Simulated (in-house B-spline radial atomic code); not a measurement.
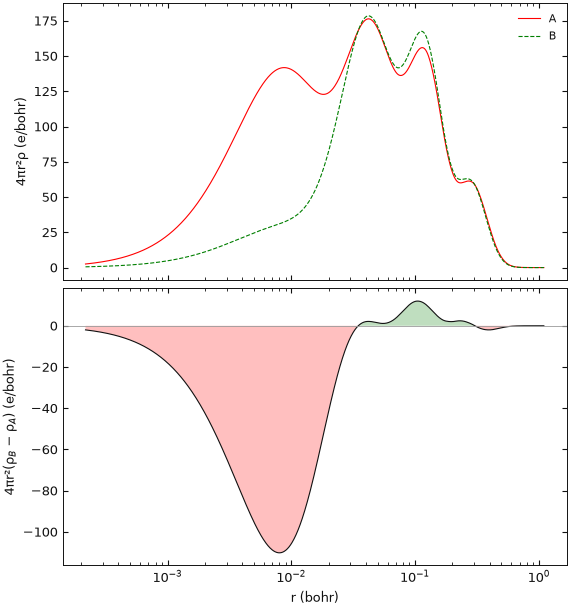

Two charge states of uranium were computed: U⁵³⁺ in [Ne] 3s2 3p5 3d10 4s2 4p6 4d4 (3p1/2: 1, 3p3/2: 4, 4d3/2: 1.6, 4d5/2: 2.4); U⁵⁴⁺ in 2s2 2p6 3s2 3p6 3d10 4s2 4p6 4d4 (open shells shared over both j by 2j + 1). Theory: Dirac-Hartree-Fock, average of configuration, Fermi nucleus, basis-set limit (computed with an in-house B-spline radial code).

The plot shows both radial densities and the radial density of run B less that of run A; on the logarithmic r axis, areas aren't charges.

> Which run is A and which is B? Where does the charge move?

A is U⁵³⁺ in [Ne] 3s2 3p5 3d10 4s2 4p6 4d4 (3p1/2: 1, 3p3/2: 4, 4d3/2: 1.6, 4d5/2: 2.4); B is U⁵⁴⁺ in 2s2 2p6 3s2 3p6 3d10 4s2 4p6 4d4 (open shells shared over both j by 2j + 1). B holds 1.1 electrons more than A where the difference is positive (most at r = 0.10 bohr) and 2.1 electrons fewer where it is negative (most at r = 0.0080 bohr), a net change of −1. The energy of B less that of A is 232.1 keV.

Cost: of two timed runs behind this, the shorter needed 0.49 s of wall time and the longer 0.53 s, on one thread (processor not recorded).
